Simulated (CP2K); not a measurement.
# CHBClFO (SMILES FC1OB1Cl): a chain of runs, part 2 of 2

CP2K 2026.2.

## 3. Molecular dynamics at GFN0-xTB (NVE dynamics) (run 2)

File molecule.xyz:

```xyz
6

F      8.511471     8.038741    10.598769
C      8.810486     9.378778    10.581318
O      9.941254     9.634499     9.711429
B      8.775335    10.127782     9.240315
Cl     7.933100    10.948910     8.065802
H      8.932548     9.726886    11.599164
```

File calc.py:

```python
import numpy as np
from ase.io import read
from ase.calculators.cp2k import CP2K
from ase import units
from ase.md.verlet import VelocityVerlet
from ase.md.velocitydistribution import MaxwellBoltzmannDistribution, Stationary, ZeroRotation

atoms = read("molecule.xyz")
atoms.set_cell([18.0, 18.9, 19.5])
atoms.center()
inp = """
&FORCE_EVAL
 METHOD QUICKSTEP
 &DFT
  CHARGE 0
  MULTIPLICITY 1
  &QS
   METHOD XTB
   EPS_DEFAULT 1.0E-10
   &XTB
    GFN_TYPE 0
    CHECK_ATOMIC_CHARGES F
   &END XTB
  &END QS
  &POISSON
   PERIODIC NONE
   POISSON_SOLVER ANALYTIC
  &END POISSON
  &SCF
   SCF_GUESS ATOMIC
   EPS_SCF 1.0E-07
   MAX_SCF 150
   ADDED_MOS 2
   &DIAGONALIZATION
    ALGORITHM STANDARD
   &END DIAGONALIZATION
   &MIXING
    METHOD DIRECT_P_MIXING
    ALPHA 0.4
   &END MIXING
   &SMEAR ON
    METHOD FERMI_DIRAC
    ELECTRONIC_TEMPERATURE [K] 300
   &END SMEAR
  &END SCF
  ! extra output
  &PRINT
   &MOMENTS
    PERIODIC F
    REFERENCE COM
    MAX_MOMENT 1
   &END MOMENTS
   &MULLIKEN OFF
   &END MULLIKEN
   &HIRSHFELD OFF
   &END HIRSHFELD
  &END PRINT
 &END DFT
 ! structure
 &SUBSYS
 &END SUBSYS
&END FORCE_EVAL
"""
cp2k = CP2K(command="cp2k.psmp -s", label="gas", inp=inp, basis_set=None, basis_set_file=None, potential_file=None, pseudo_potential=None, xc=None, cutoff=None, max_scf=None, charge=None, uks=False,
            force_eval_method=None, print_level="LOW", poisson_solver=None, stress_tensor=False)
atoms.calc = cp2k
MaxwellBoltzmannDistribution(atoms, temperature_K=100, rng=np.random.default_rng(547))
Stationary(atoms)
ZeroRotation(atoms)
dyn = VelocityVerlet(atoms, timestep=1 * units.fs, trajectory="md.traj")
def report():
    print(f"{dyn.nsteps:4d} {atoms.get_potential_energy():16.6f} {atoms.get_kinetic_energy():10.6f} {atoms.get_temperature():8.1f}")
dyn.attach(report)
print("step   Epot/eV   Ekin/eV   T/K")
dyn.run(50)
```

The run is started by

```
$ OMP_NUM_THREADS=1 python calc.py
```

The log of the run (excerpt; [...] marks lines left out):

```text
calc.py:67: DeprecationWarning: Use thermalize_momenta
  MaxwellBoltzmannDistribution(atoms, temperature_K=100, rng=np.random.default_rng(547))
step   Epot/eV   Ekin/eV   T/K
   0      -419.170703   0.103158    133.0
   1      -419.166989   0.099610    128.4
   2      -419.158344   0.091282    117.7
   3      -419.149577   0.082679    106.6
   4      -419.143221   0.076226     98.3
   5      -419.137862   0.070667     91.1
   6      -419.130626   0.063437     81.8
   7      -419.121836   0.054976     70.9
   8      -419.116420   0.049841     64.3
   9      -419.118389   0.051630     66.6
  10      -419.125139   0.057974     74.8
  11      -419.130690   0.063387     81.7
  12      -419.132775   0.065650     84.6
  13      -419.133882   0.066949     86.3
  14      -419.136831   0.069854     90.1
  15      -419.140939   0.073701     95.0
  16      -419.142269   0.074824     96.5
  17      -419.137793   0.070486     90.9
  18      -419.129559   0.062630     80.8
  19      -419.122990   0.056200     72.5
  20      -419.120131   0.053109     68.5
  21      -419.117819   0.050619     65.3
  22      -419.113527   0.046471     59.9
  23      -419.109326   0.042539     54.8
  24      -419.109188   0.042481     54.8
  25      -419.114305   0.047389     61.1
  26      -419.121505   0.054273     70.0
[... 11 lines of this table left out ...]
  38      -419.113204   0.046065     59.4
  39      -419.109888   0.043066     55.5
  40      -419.110159   0.043378     55.9
  41      -419.114542   0.047427     61.2
  42      -419.118229   0.050868     65.6
  43      -419.117535   0.050297     64.9
  44      -419.114126   0.047172     60.8
  45      -419.112203   0.045367     58.5
  46      -419.113528   0.046522     60.0
  47      -419.115553   0.048269     62.2
  48      -419.114211   0.046883     60.4
  49      -419.109037   0.042020     54.2
  50      -419.104623   0.037872     48.8
```

gas.out:

```text
CP2K| version string:                                       CP2K version 2026.2
 CP2K| Input file name                                                   gas.inp

 GLOBAL| Basis set file name                                           BASIS_SET
 GLOBAL| Potential file name                                           POTENTIAL
 GLOBAL| Coordinate file name                                      __STD_INPUT__
 GLOBAL| Method name                                                        CP2K
 GLOBAL| Project name                                                        gas
 GLOBAL| Run type                                                   ENERGY_FORCE
 GLOBAL| FFT library                                                       FFTW3
 GLOBAL| Diagonalization library                                       ScaLAPACK
 GLOBAL| Global print level                                                  LOW
 GLOBAL| Total number of message passing processes                             1
 GLOBAL| Number of threads for this process                                    1
 GLOBAL| CPU model name                          AMD EPYC 7R43 64-Core Processor

 GENERATE|  Preliminary Number of Bonds generated:                             0
 GENERATE|  Achieved consistency in connectivity generation.

 *** WARNING in qs_kind_types.F:2330 :: Information provided in the input ***
 *** file regarding BASIS for KIND <F> will be ignored!                   ***

 *** WARNING in qs_kind_types.F:2330 :: Information provided in the input ***
 *** file regarding BASIS for KIND <C> will be ignored!                   ***

 *** WARNING in qs_kind_types.F:2330 :: Information provided in the input ***
 *** file regarding BASIS for KIND <O> will be ignored!                   ***

 *** WARNING in qs_kind_types.F:2330 :: Information provided in the input ***
 *** file regarding BASIS for KIND <B> will be ignored!                   ***

 *** WARNING in qs_kind_types.F:2330 :: Information provided in the input ***
 *** file regarding BASIS for KIND <Cl> will be ignored!                  ***

 *** WARNING in qs_kind_types.F:2330 :: Information provided in the input ***
 *** file regarding BASIS for KIND <H> will be ignored!                   ***

 TOTAL NUMBERS AND MAXIMUM NUMBERS

  Total number of            - Atomic kinds:                                   6
                             - Atoms:                                          6
                             - Shell sets:                                    13
                             - Shells:                                        13
                             - Primitive Cartesian functions:                 82
                             - Cartesian basis functions:                     28
                             - Spherical basis functions:                     27

  Maximum angular momentum of the orbital basis functions:                     2
                        added MOs                                         2    0
                        --------------------------------------------------------
                        Smear method:                                FERMI_DIRAC
                        Electronic temperature [K]:                        300.0
                        Electronic temperature [a.u.]:                  9.50E-04
                        Accuracy threshold:                             1.00E-10
                        --------------------------------------------------------
                        No outer SCF
 EEQ| Molecular solver time[s]                                             0.000

 Extrapolation method: initial_guess

 Number of electrons:                                                         28
 Number of occupied orbitals:                                                 14
 Number of molecular orbitals:                                                16

 Number of orbital functions:                                                 27
 Number of independent orbital functions:                                     27

[... 2 lines left out ...]
  Repulsive potential energy:                                   0.04138460163170
[... 3 lines left out ...]
  Electronic entropic energy:                                  -0.00000000000000
[... 5 lines left out ...]
 TB_DIPOLE| Ref. Point [Bohr]      16.38825325      18.49731174      17.51003849
[... 19 lines left out ...]
  Core Hamiltonian energy:                                    -15.40677999864979
[... 3 lines left out ...]
  Dispersion energy:                                           -0.00131404876830
[... 5 lines left out ...]
 TB_DIPOLE| Dipole type                                             non-periodic
[... 3 lines left out ...]
 TB_DIPOLE| Derivative [a.u.]       0.00000000       0.00000000       0.00000000
[... 19 lines left out ...]
  Charge equilibration energy:                                 -0.03653753263360
[... 4 lines left out ...]
  Total energy:                                               -15.40378636953217
[... 4 lines left out ...]
 TB_DIPOLE| Moment [Debye]         -0.47301089       2.44717689      -0.92859223
[... 19 lines left out ...]
  SRB Correction energy:                                       -0.04614305825830
[... 3 lines left out ...]
  Fermi energy:                                                -0.24752737592908
[... 5 lines left out ...]
 TB_DIPOLE| Moment [a.u.]          -0.17355175       0.96503335      -0.36351908
[... 19 lines left out ...]
  Repulsive potential energy:                                   0.04116484353714
[... 3 lines left out ...]
  Electronic entropic energy:                                  -0.00000000000000
[... 5 lines left out ...]
 TB_DIPOLE| Ref. Point [Bohr]      16.38825308      18.49731137      17.51003872
[... 19 lines left out ...]
  Core Hamiltonian energy:                                    -15.40771742130972
[... 3 lines left out ...]
  Dispersion energy:                                           -0.00131722319952
[... 5 lines left out ...]
 TB_DIPOLE| Dipole type                                             non-periodic
[... 3 lines left out ...]
 TB_DIPOLE| Derivative [a.u.]       0.00000000       0.00000000       0.00000000
[... 19 lines left out ...]
  Charge equilibration energy:                                 -0.03665963234805
[... 4 lines left out ...]
  Total energy:                                               -15.40276776729448
[... 4 lines left out ...]
 TB_DIPOLE| Moment [Debye]         -0.37654988       2.49709735      -0.84272719
[... 19 lines left out ...]
  SRB Correction energy:                                       -0.04612998554671
[... 3 lines left out ...]
  Fermi energy:                                                -0.24760820544651
[... 5 lines left out ...]
 TB_DIPOLE| Moment [a.u.]          -0.14437069       0.98932040      -0.31858088
[... 19 lines left out ...]
  Repulsive potential energy:                                   0.04654550253685
[... 3 lines left out ...]
  Electronic entropic energy:                                  -0.00000000000000
[... 5 lines left out ...]
 TB_DIPOLE| Ref. Point [Bohr]      16.38825295      18.49731096      17.51003898
[... 19 lines left out ...]
  Core Hamiltonian energy:                                    -15.41024514646029
[... 3 lines left out ...]
  Dispersion energy:                                           -0.00132071065193
[... 5 lines left out ...]
 TB_DIPOLE| Dipole type                                             non-periodic
[... 3 lines left out ...]
 TB_DIPOLE| Derivative [a.u.]       0.00000000       0.00000000       0.00000000
[... 19 lines left out ...]
  Charge equilibration energy:                                 -0.03649907555277
[... 4 lines left out ...]
  Total energy:                                               -15.40256612405143
[... 1 line left out ...]
 TB_DIPOLE| Dipole type                                             non-periodic
 TB_DIPOLE| Ref. Point [Bohr]      16.38825292      18.49731073      17.51003910
 TB_DIPOLE| Moment [a.u.]          -0.14525200       1.00320211      -0.29892882
 TB_DIPOLE| Moment [Debye]         -0.36919371       2.54988518      -0.75980121
 TB_DIPOLE| Derivative [a.u.]       0.00000000       0.00000000       0.00000000
 EEQ| Molecular solver time[s]                                             0.000
 EEQ| Molecular solver time[s]                                             0.000

 ENERGY| Total FORCE_EVAL ( QS ) energy [hartree]            -15.402566124051431
 EEQ| Molecular solver time[s]                                             0.000

 Extrapolation method: ASPC

 Number of electrons:                                                         28
 Number of occupied orbitals:                                                 14
 Number of molecular orbitals:                                                16

 Number of orbital functions:                                                 27
 Number of independent orbital functions:                                     27

 Diagonalization                       Time:      0.00            -15.4027701312
  Core Hamiltonian energy:                                    -15.40663283566871
  Repulsive potential energy:                                   0.04162231902383
  SRB Correction energy:                                       -0.04646945785366
  Charge equilibration energy:                                 -0.03643997582358
  Dispersion energy:                                           -0.00131963870695
  Electronic entropic energy:                                  -0.00000000000000
  Fermi energy:                                                -0.24859002571179

  Total energy:                                               -15.40277013117541

 TB_DIPOLE| Dipole type                                             non-periodic
 TB_DIPOLE| Ref. Point [Bohr]      16.38825291      18.49731061      17.51003915
 TB_DIPOLE| Moment [a.u.]          -0.14959661       1.00570655      -0.29714674
 TB_DIPOLE| Moment [Debye]         -0.38023661       2.55625082      -0.75527161
 TB_DIPOLE| Derivative [a.u.]       0.00000000       0.00000000       0.00000000
 EEQ| Molecular solver time[s]                                             0.000
 EEQ| Molecular solver time[s]                                             0.000

 ENERGY| Total FORCE_EVAL ( QS ) energy [hartree]            -15.402770131175410
 EEQ| Molecular solver time[s]                                             0.000

 Extrapolation method: ASPC

 Number of electrons:                                                         28
 Number of occupied orbitals:                                                 14
 Number of molecular orbitals:                                                16

 Number of orbital functions:                                                 27
 Number of independent orbital functions:                                     27

 Diagonalization                       Time:      0.00            -15.4028467379
  Core Hamiltonian energy:                                    -15.40466841733774
  Repulsive potential energy:                                   0.03950588080757
  SRB Correction energy:                                       -0.04658582610134
  Charge equilibration energy:                                 -0.03636525396411
  Dispersion energy:                                           -0.00131894743262
  Electronic entropic energy:                                  -0.00000000000000
  Fermi energy:                                                -0.24893102247298

  Total energy:                                               -15.40284673792690

 TB_DIPOLE| Dipole type                                             non-periodic
 TB_DIPOLE| Ref. Point [Bohr]      16.38825290      18.49731048      17.51003921
 TB_DIPOLE| Moment [a.u.]          -0.15606326       1.00822039      -0.29418426
 TB_DIPOLE| Moment [Debye]         -0.39667321       2.56264037      -0.74774173
 TB_DIPOLE| Derivative [a.u.]       0.00000000       0.00000000       0.00000000
 EEQ| Molecular solver time[s]                                             0.000
 EEQ| Molecular solver time[s]                                             0.000

 ENERGY| Total FORCE_EVAL ( QS ) energy [hartree]            -15.402846737926900
 EEQ| Molecular solver time[s]                                             0.000

 Extrapolation method: ASPC

 Number of electrons:                                                         28
 Number of occupied orbitals:                                                 14
 Number of molecular orbitals:                                                16

 Number of orbital functions:                                                 27
 Number of independent orbital functions:                                     27

 Diagonalization                       Time:      0.00            -15.4028874277
  Core Hamiltonian energy:                                    -15.40329074119365
  Repulsive potential energy:                                   0.03799507992773
  SRB Correction energy:                                       -0.04670893865652
  Charge equilibration energy:                                 -0.03627328091051
  Dispersion energy:                                           -0.00131848547721
  Electronic entropic energy:                                  -0.00000000000000
  Fermi energy:                                                -0.24928369910883

  Total energy:                                               -15.40288742765364

 TB_DIPOLE| Dipole type                                             non-periodic
 TB_DIPOLE| Ref. Point [Bohr]      16.38825290      18.49731036      17.51003927
 TB_DIPOLE| Moment [a.u.]          -0.16445011       1.01153652      -0.28780592
 TB_DIPOLE| Moment [Debye]         -0.41799044       2.57106914      -0.73152962
 TB_DIPOLE| Derivative [a.u.]       0.00000000       0.00000000       0.00000000
 EEQ| Molecular solver time[s]                                             0.000
 EEQ| Molecular solver time[s]
```

Run time: 2.8 s. Hardware: 1 thread of AMD EPYC 7R43 (Zen 3), shared host; peak memory 0.18 GiB.

Steps, from the record of the run:

| step | potential energy change (eV) | largest force (eV/Å) | temperature (K) |
| --- | --- | --- | --- |
| 0 | 0.0000 | 0.0122 | 133 |
| 3 | 0.0211 | 0.9972 | 107 |
| 6 | 0.0401 | 0.9394 | 82 |
| 9 | 0.0523 | 1.0109 | 67 |
| 12 | 0.0379 | 0.8211 | 85 |
| 15 | 0.0298 | 0.4846 | 95 |
| 18 | 0.0411 | 1.1885 | 81 |
| 21 | 0.0529 | 1.0179 | 65 |
| 24 | 0.0615 | 0.9774 | 55 |
| 27 | 0.0446 | 0.8050 | 76 |
| 30 | 0.0408 | 0.6455 | 81 |
| 33 | 0.0464 | 0.8811 | 74 |
| 36 | 0.0556 | 0.8270 | 62 |
| 39 | 0.0608 | 0.9624 | 56 |
| 42 | 0.0525 | 0.8318 | 66 |
| 45 | 0.0585 | 0.7896 | 58 |
| 48 | 0.0565 | 1.0083 | 60 |
| 50 | 0.0661 | 1.0915 | 49 |

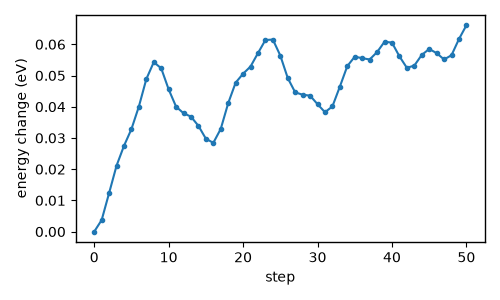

Energy along the run.

## 4. Summary of results

What follows sums up all 2 parts.

| quantity | value |
| --- | --- |
| run 1, GFN0-xTB: total energy at the end | -15.40424 Eh |
| run 1, GFN0-xTB: dipole moment (from atomic charges alone) | 2.67 D |
| run 1, GFN0-xTB: dispersion energy | -3.45 kJ/mol |
| run 2, GFN0-xTB: potential energy of the last frame | -15.40181 Eh |

What this shows: The dipole (run 1, GFN0-xTB) comes from point charges on the atoms alone, without atomic dipoles, so it is partial. The optimisation (run 1, GFN0-xTB) took 7 steps and changed the energy by -0.089 eV. The run spans only 50 fs, so it is not equilibrated: the temperature averages 65 K over its second half, against 133 K at the start, as kinetic energy flows into the vibrations of a start near a minimum.
